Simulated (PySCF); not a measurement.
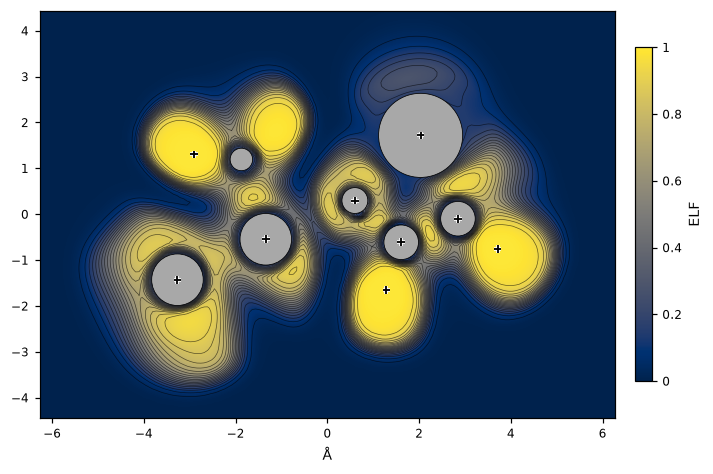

The ELF on a plane through atoms (crosses mark nuclei in the plane; grey discs cover the cores).

These are results of PBE0-D3(BJ)/def2-SVPD, SCF density, gas phase (PySCF), not measurements.

Candidates:
A. C₃H₅FOS₂···C₂H₄GaO (charge −1)
B. H₂O···C₄H₈O (SMILES O.C1CCOC1)

Q: Which candidate gave the map?

A: Candidate A: C₃H₅FOS₂···C₂H₄GaO on the plane of atoms Ga15, C13 and H17, which holds S, H, C, Ga and O. S4···O16 (2.12 Å): the ELF peaks at about 0.90 in the valence shell of O, 0.6 Å from its nucleus, and is about 0.30 at the midpoint. C–C (1.34 Å): the ELF peaks at about 0.90 between the atoms: a short, multiple covalent bond.

Cost: of two timed runs behind this (inputs of 16 to 20 atoms), the shorter needed 33 s of wall time and the longer 2.8 min, on one thread of Intel Xeon 6975P-C or Intel Xeon Platinum 8488C. The hosts were shared with other jobs.
